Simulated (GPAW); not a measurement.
# Ballistic transport through a Pd chain with an Au atom on top of one atom, cheap and dear, part 2 of 2

Wanted: the zero-bias transmission of a Pd chain with an Au atom on top of one atom on a ladder of levels, with run times.

GPAW 26.7.0; GPAW LCAO, PAW setups; Landauer transmission from Green's functions with principal layers (ASE), zero bias.

So far, transmission at the Fermi level (one spin): step 2 (GPAW, dzp, PBE, GPAW) 3.32; step 3 (basis szp(dzp), PBE, GPAW) 3.07; step 4 (basis sz(dzp), PBE, GPAW) 3.10; step 5 (revPBE) 3.30.

## 8. Functional RPBE, basis sz(dzp): xc = "RPBE" and basis = "sz(dzp)"

The functional moves levels against the Fermi level. A smaller basis is cheaper in every inversion.

This step: GPAW LCAO, PAW setups; Landauer transmission from Green's functions with principal layers (ASE), zero bias (GPAW 26.7.0).

run.py reads:

```python
import json
import numpy as np
from ase import Atoms
from ase.transport.calculators import TransportCalculator
from gpaw import GPAW, FermiDirac
from gpaw.lcao.tools import get_lcao_hamiltonian
from scipy.linalg import eigh

# The junction with lead layers at both ends, along the third cell vector
device = Atoms(
    ['Pd', 'Pd', 'Pd', 'Pd', 'Pd', 'Pd', 'Pd', 'Pd', 'Au', 'Pd', 'Pd', 'Pd', 'Pd', 'Pd', 'Pd', 'Pd'],
    positions=[
        [4.50000, 4.50000, 1.25000],
        [4.50000, 4.50000, 3.75000],
        [4.50000, 4.50000, 6.25000],
        [4.50000, 4.50000, 8.75000],
        [4.50000, 4.50000, 11.25000],
        [4.50000, 4.50000, 13.75000],
        [4.50000, 4.50000, 16.25000],
        [4.50000, 4.50000, 18.75000],
        [6.91940, 4.50000, 18.75000],
        [4.50000, 4.50000, 21.25000],
        [4.50000, 4.50000, 23.75000],
        [4.50000, 4.50000, 26.25000],
        [4.50000, 4.50000, 28.75000],
        [4.50000, 4.50000, 31.25000],
        [4.50000, 4.50000, 33.75000],
        [4.50000, 4.50000, 36.25000]],
    cell=[[9.0, 0.0, 0.0], [0.0, 9.0, 0.0], [0.0, 0.0, 37.5]],
    pbc=True)

# One principal layer of the lead: the first 5 atoms of the device
lead = Atoms(
    ['Pd', 'Pd', 'Pd', 'Pd', 'Pd'],
    positions=[
        [4.50000, 4.50000, 1.25000],
        [4.50000, 4.50000, 3.75000],
        [4.50000, 4.50000, 6.25000],
        [4.50000, 4.50000, 8.75000],
        [4.50000, 4.50000, 11.25000]],
    cell=[[9.0, 0.0, 0.0], [0.0, 9.0, 0.0], [0.0, 0.0, 12.5]],
    pbc=True)

settings = dict(mode='lcao', basis='sz(dzp)', xc='RPBE', h=0.2,
                occupations=FermiDirac(0.1), maxiter=250,
                mixer=dict(beta=0.1, nmaxold=8, weight=100.0),
                convergence=dict(density=0.0001))
energies = np.arange(-3, 3 + 1e-9, 0.075)
eta = 0.0001
n1, n2 = 1, 1
# k and -k transmit alike, so half of the mesh across the current serves
mesh = [(i, j) for i in range(n1) for j in range(n2) if (i, j) <= (-i % n1, -j % n2)]
weights = np.array([1 if (i, j) == (-i % n1, -j % n2) else 2 for i, j in mesh]) / (n1 * n2)

# [... helper functions left out ...]
fermi_lead = ground_state(lead, (1, 1, 9), 'lead.txt')
fermi_device = ground_state(device, (1, 1, 2), 'device.txt')
# [... loop over the mesh left out, but for ...]
        # Shift the lead onto the potential of the device's first layer
        shift = ((H[:, 0, 0] - H0[:, 0, 0]) / S0[0, 0]).real.mean()
# [...]
kT = 8.617333e-5 * 300
bias = [0.1, 0.2, 0.5, 1.0, 1.5, 2.0]
# [... integrals and printing left out ...]
```

Run with:

```sh
$ OMP_NUM_THREADS=1 OPENBLAS_NUM_THREADS=1 python run.py
```

What it wrote:

```text
basis functions: device 186, principal layer 60
Fermi level: lead -4.0429 eV, device -3.9223 eV; lead shifted by -0.0001 eV
largest coupling past the next layer 1.04e-04 eV, largest misfit of the first layer 0.034 eV
  E-E_F (eV)   T (one spin)  [channel counts left out]
    -3.000    9.9361e-01
    -2.925    9.9336e-01
    -2.850    9.9392e-01
    -2.775    9.9484e-01
    -2.700    9.9586e-01
    -2.625    1.7071e+00
    -2.550    2.0608e+00
    -2.475    2.2087e+00
    -2.400    1.8112e+00
    -2.325    2.3534e+00
    -2.250    2.3899e+00
    -2.175    2.3850e+00
    -2.100    2.3662e+00
    -2.025    2.3423e+00
    -1.950    2.3156e+00
    -1.875    2.2866e+00
[...]
2.475    9.7534e-01
     2.550    9.7972e-01
     2.625    9.8303e-01
     2.700    9.8553e-01
     2.775    9.8744e-01
     2.850    9.8890e-01
     2.925    9.9001e-01
     3.000    9.9086e-01
conductance at 300 K: 2.4661 G0 a cell; thermopower 42.63 uV/K
current from the zero-bias T(E) at 0.1 V: 18.543 uA
current from the zero-bias T(E) at 0.2 V: 34.984 uA
current from the zero-bias T(E) at 0.5 V: 76.987 uA
current from the zero-bias T(E) at 1.0 V: 139.76 uA
current from the zero-bias T(E) at 1.5 V: 204.02 uA
current from the zero-bias T(E) at 2.0 V: 269.15 uA
```

It took 2.5 min on 1 thread of Arm Neoverse V2, shared host; peak memory 1.4 GiB.

Numbers from this step:

```
conductance                                    : 2.466 G₀
largest coupling past the next principal layer : 1.04e-4 eV
largest misfit of the first principal layer    : 0.03385 eV
shift that aligns the lead                     : -1.45e-4 eV
basis functions of the junction                : 186
basis functions of a principal layer           : 60
transmission at the Fermi level (one spin)     : 2.997
```

One spin. Table of transmission, zone mean by energy, zero at the Fermi level:

```csv
energy (eV),"transmission, zone mean"
-3.000,0.994
-2.475,2.21
-2.250,2.39
-2.025,2.34
-1.500,1.87
-1.125,3.38
-0.975,2.97
-0.525,2.64
-0.075,3.16
0.000,3.00
0.525,0.388
0.975,0.271
1.500,0.125
2.025,0.887
2.475,0.975
3.000,0.991
```

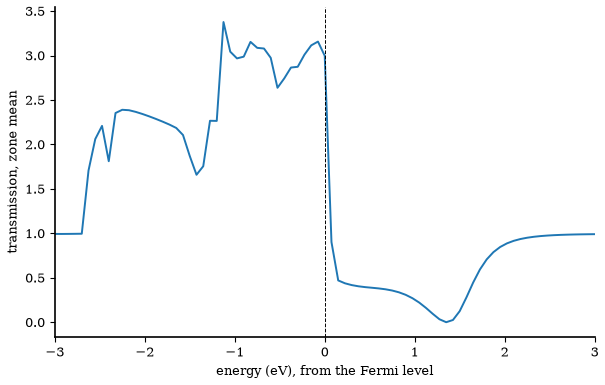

Transmission, zone mean, plotted against energy.

Not self-consistent under bias; the bias window is split evenly. Table of current through one cell, from the zero-bias transmission by bias:

```csv
bias (V),"current through one cell, from the zero-bias transmission (μA)"
0.100,18.5
0.200,35.0
0.500,77.0
1.000,140
1.500,204
2.000,269
```

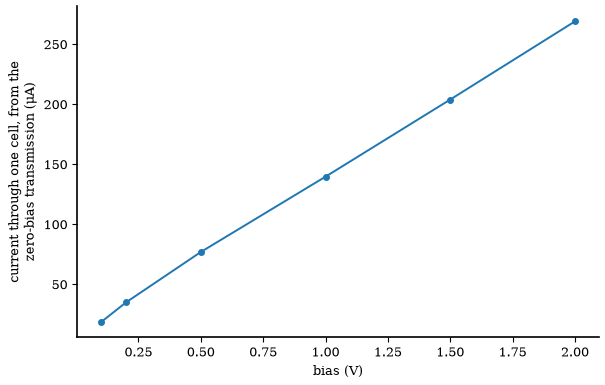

Current through one cell, from the zero-bias transmission against bias.

Transmission of the three most open eigenchannels against energy, zero at the Fermi level:

```csv
energy (eV),channel 1,channel 2,channel 3
-3.0000,0.994,5.0e-9,0
-2.7750,0.995,4.9e-9,0
-2.4750,0.998,0.991,0.219
-2.2500,0.997,0.995,0.398
-2.0250,0.994,0.993,0.356
-1.7250,0.971,0.951,0.301
-1.5000,0.864,0.782,0.224
-1.2750,0.984,0.973,0.309
-0.9750,0.993,0.986,0.941
-0.7500,0.995,0.992,0.987
-0.5250,0.972,0.867,0.798
-0.2250,0.986,0.981,0.901
0.0000,0.978,0.949,0.662
0.2250,0.438,4.3e-9,0
0.5250,0.388,4.3e-9,0
0.7500,0.357,4.2e-9,0
0.9750,0.271,4.1e-9,0
1.2750,0.0339,3.8e-9,0
1.5000,0.125,4.0e-9,0
1.7250,0.594,3.8e-9,0
2.0250,0.887,3.5e-9,0
2.2500,0.951,3.3e-9,0
2.4750,0.975,3.1e-9,0
2.7750,0.987,2.8e-9,0
3.0000,0.991,2.5e-9,0
```

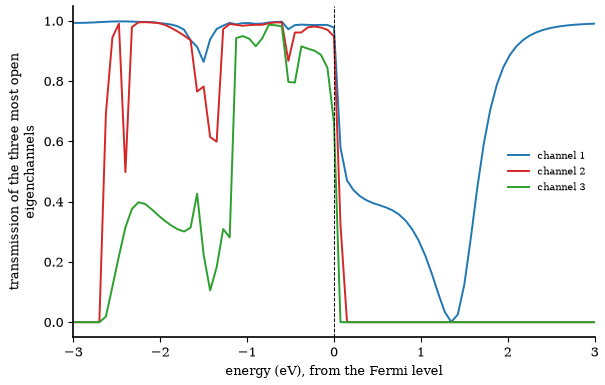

Transmission of the three most open eigenchannels, plotted against energy.

The conductance, 2.47 G₀, lies 24 % below that of the dzp run.

## 9. Grid spacing 0.3

The real-space grid carries density and potential; a coarse one breaks translation symmetry along the lead and scatters electrons that should pass.

Edit run.py of step 8 so:

```diff
@@ -43,3 +43,3 @@
 
-settings = dict(mode='lcao', basis='sz(dzp)', xc='RPBE', h=0.2,
+settings = dict(mode='lcao', basis='dzp', xc='PBE', h=0.3,
                 occupations=FermiDirac(0.1), maxiter=250,
```

What it wrote:

```text
basis functions: device 420, principal layer 135
Fermi level: lead -4.0361 eV, device -3.9090 eV; lead shifted by -0.0005 eV
largest coupling past the next layer 1.07e-04 eV, largest misfit of the first layer 0.048 eV
  E-E_F (eV)   T (one spin)  [channel counts left out]
    -3.000    9.9695e-01
    -2.925    9.9766e-01
    -2.850    9.9800e-01
    -2.775    9.9815e-01
    -2.700    9.9818e-01
    -2.625    1.2733e+00
    -2.550    1.8642e+00
    -2.475    1.9915e+00
    -2.400    2.0846e+00
    -2.325    2.1571e+00
    -2.250    2.1973e+00
    -2.175    2.2034e+00
    -2.100    2.1828e+00
    -2.025    2.1435e+00
    -1.950    2.0869e+00
    -1.875    1.9811e+00
[...]
2.475    9.9215e-01
     2.550    9.9277e-01
     2.625    9.9322e-01
     2.700    9.9352e-01
     2.775    9.9371e-01
     2.850    9.9379e-01
     2.925    9.9378e-01
     3.000    9.9368e-01
conductance at 300 K: 3.2464 G0 a cell; thermopower 9.701 uV/K
current from the zero-bias T(E) at 0.1 V: 24.832 uA
current from the zero-bias T(E) at 0.2 V: 47.46 uA
current from the zero-bias T(E) at 0.5 V: 97.707 uA
current from the zero-bias T(E) at 1.0 V: 170.89 uA
current from the zero-bias T(E) at 1.5 V: 257.5 uA
current from the zero-bias T(E) at 2.0 V: 330.53 uA
```

Run time: 2.1 min. Hardware: 1 thread; peak memory 0.71 GiB.

The run finished with changed settings (h = 0.3); it serves as a test.

The two runs compared:

```csv
quantity,this run,sound run,difference
conductance (G₀),3.2464,3.2299,0.0165
largest coupling past the next principal layer (eV),1.072e-4,1.071e-4,1.2e-7
largest misfit of the first principal layer (eV),0.048320,0.046500,0.00182
shift that aligns the lead (eV),-5.496e-4,-1.409e-4,-4.1e-4
transmission at the Fermi level (one spin),3.3378,3.3213,0.0165
```

## 10. Results

```json
{
 "conductance": "3.23 G₀",
 "transmission at the Fermi level, mean of the spins": "3.32"
}
```

What this shows: In the dzp basis the junction conducts 3.23 G₀ at 300 K, with T = 3.32 a spin at the Fermi level; no smaller basis tried comes within 10 % of that conductance. At the Fermi level the three most open eigenchannels pass 1.00, 0.98 and 0.86. Measured against the first run (dzp), the nearest curve is that of dzp-revPBE (r.m.s. 0.11) and the farthest that of sz (0.51). Over the compared runs wall time goes from 119 s (sz) to 284 s (dzp), on a shared host. The geometry was built from estimated bond lengths and not relaxed, so the numbers describe this model structure. The run had no spin polarisation, so a magnetic state, which chains and small molecules with open shells often have, wasn't tested. Spin-orbit coupling is left out, which matters for the heavy atoms here. An evenly spaced straight chain is an idealisation: free chains tend to dimerise, zigzag or, where a band edge lies near the Fermi level, turn magnetic. The currents use the zero-bias T(E) throughout, which holds only while the bias is small against the distance to the nearest feature. The thermopower isn't quoted: it samples T(E) farther from the Fermi level than the conductance does, and the energy grid wasn't tested for it.

[Logs are printed without paths, hosts, clocks, repeated set-up lines and the standing remarks that a program may print on its own settings, such as how far it seeks lower states.]

[Hosts, paths, dates, database ids (printed as entryN), source tags and the programs' standing remarks are cut or masked in the printed files.]
